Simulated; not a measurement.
# Infrared and Raman lines of PtTeSe

A single layer of PtTeSe with a hexagonal cell, 2.7 Å from its lowest to its highest nuclei, with a = 3.841 Å in the plane. The modes were computed with PBEsol by linear response (a plane-wave cutoff of 420 eV and 9 × 9 × 1 k-points). Each line is drawn with a width of 12 cm⁻¹, chosen for the plot; the lines are those of transverse modes.

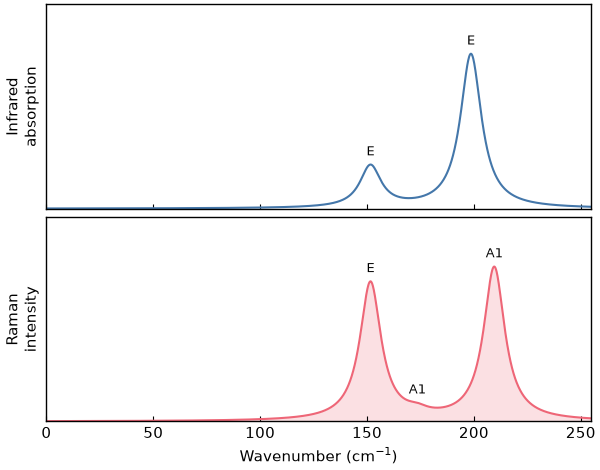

The primitive cell has three atoms, so there are 6 optical modes at the zone centre; they fall on four frequencies. In the infrared spectrum the E mode at 198.6 cm⁻¹ stands out. In the Raman spectrum the A1 mode at 209.5 cm⁻¹ is the strongest. The crystal lacks a centre of inversion, which lets a mode appear in both spectra: 152 cm⁻¹.

```
frequency (cm⁻¹)  modes  symmetry  infrared (strongest = 100)  Raman (strongest = 100)
           151.6      2         E                          27                       90
           173.5      1        A1                           0                      3.2
           198.6      2         E                         100                      0.1
           209.5      1        A1                           0                      100
```

Run time: 14 min on 8 threads of Arm Neoverse V1, shared host (DFPT phonons and Raman tensors, PBEsol, TePtSe, 3 atoms, k-mesh 9×9×1, cutoff 420 eV).
